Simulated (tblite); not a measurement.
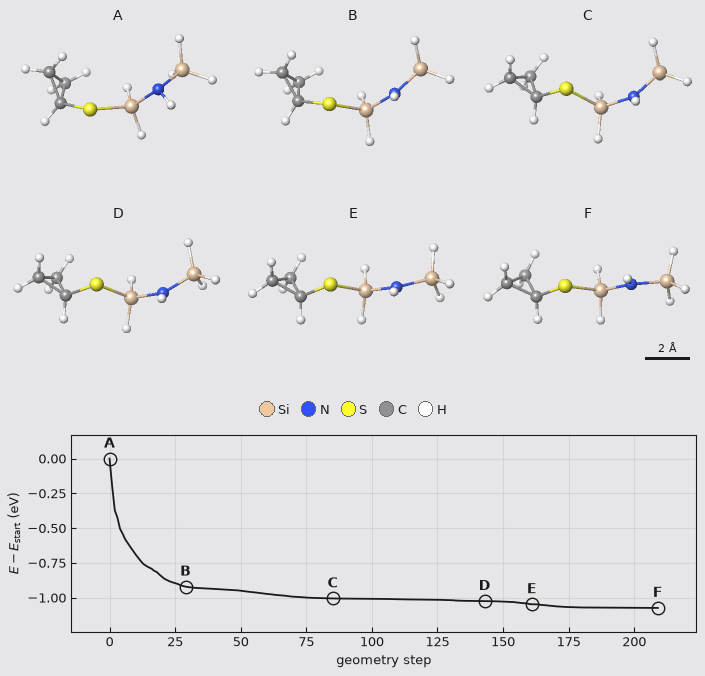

Frames of a relaxation of C3H11NSSi2, marked on the history of the run. A ball-and-stick model, seen at a tilt.

All numbers below come from GFN2-xTB geometry optimisation, gas phase in tblite 0.8.0. 

What happens along the run?

The energy falls by 1.073 eV in 209 geometry steps. The atom that moves furthest after the best rigid fit is an H atom (1.85 Å). Largest moves by element: H 1.85 Å, S 1.02 Å, Si 0.91 Å, C 0.83 Å, N 0.54 Å. Among the contacts that change: N–Si 1.781 → 1.715 Å, N–Si 1.795 → 1.733 Å, H–N 1.059 → 1.007 Å, C–H 1.115 → 1.080 Å. Among the angles between lasting bonds that change: Si–N–Si 106.5° → 127.6°, Si–S–C 111.6° → 98.2°, Si–N–H 106.9° → 115.9°. Among other motions, torsion angles change about C–S by about 50°, S–Si by about 40°. From step 0 to 29: an H atom moves most (0.66 Å), energy −0.920 eV. From step 29 to 85: H atoms move most (0.80 Å), energy −0.085 eV. From step 85 to 143: an H atom moves most (0.80 Å), energy −0.019 eV. From step 143 to 161: H atoms move most (0.64 Å), energy −0.023 eV. From step 161 to 209: an H atom moves most (0.65 Å), energy −0.026 eV.

Cost: the GFN2-xTB geometry optimisation behind this (18 atoms in its input) took 1.9 s of wall time on one thread of Arm Neoverse V1, with a peak memory of 0.18 GiB. The host was shared, so the time is rough.
